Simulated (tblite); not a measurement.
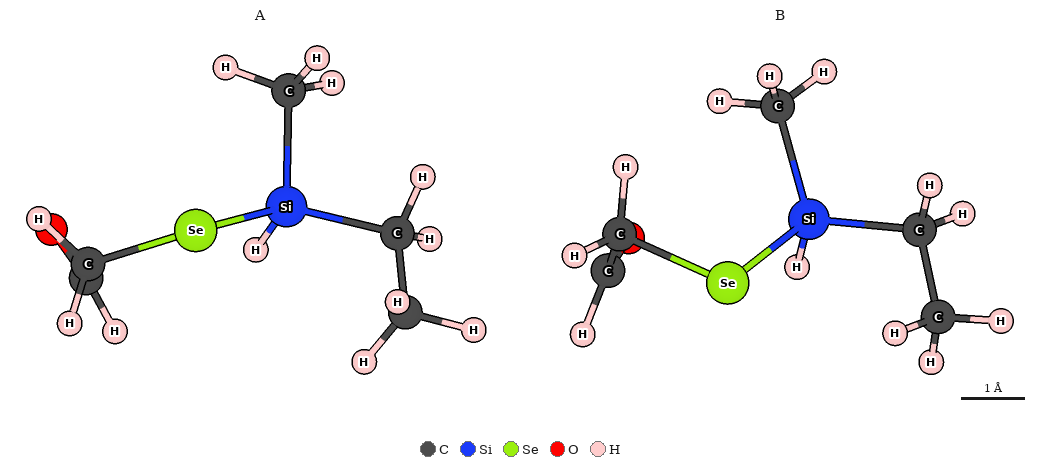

Two geometries of C5H12OSeSi, drawn at one scale. One is the start of a relaxation, the other its converged end. Style: ball-and-stick. Shown at a tilt.

Method: tblite, GFN2-xTB geometry optimisation, gas phase. 

> Which of the two is the end point?

Structure B is the relaxed one. The atom that moves furthest after the best rigid fit is an H atom (1.39 Å). By element the largest moves are H 1.39 Å, O 0.95 Å, Se 0.88 Å, C 0.56 Å, Si 0.25 Å. Some distances before and after: Se–Si 2.240 → 2.334 Å, C–H 1.143 → 1.088 Å, C–Se 1.927 → 1.981 Å, C–C 1.486 → 1.523 Å. Among the angles between lasting bonds that change: Si–Se–C 113.1° → 97.8°, Se–C–C 112.8° → 101.1°, C–Si–Se 114.2° → 103.9°. Among other motions, groups turn about C–Se by about 60°, Se–Si by about 55°, C–C by about 20°. The energy falls by 0.863 eV in 164 geometry steps.

Cost: the GFN2-xTB geometry optimisation behind this (20 atoms in its input) took 2.6 s of wall time on one thread of Arm Neoverse N1, with a peak memory of 0.18 GiB. The host was shared with other jobs, which can slow a run.
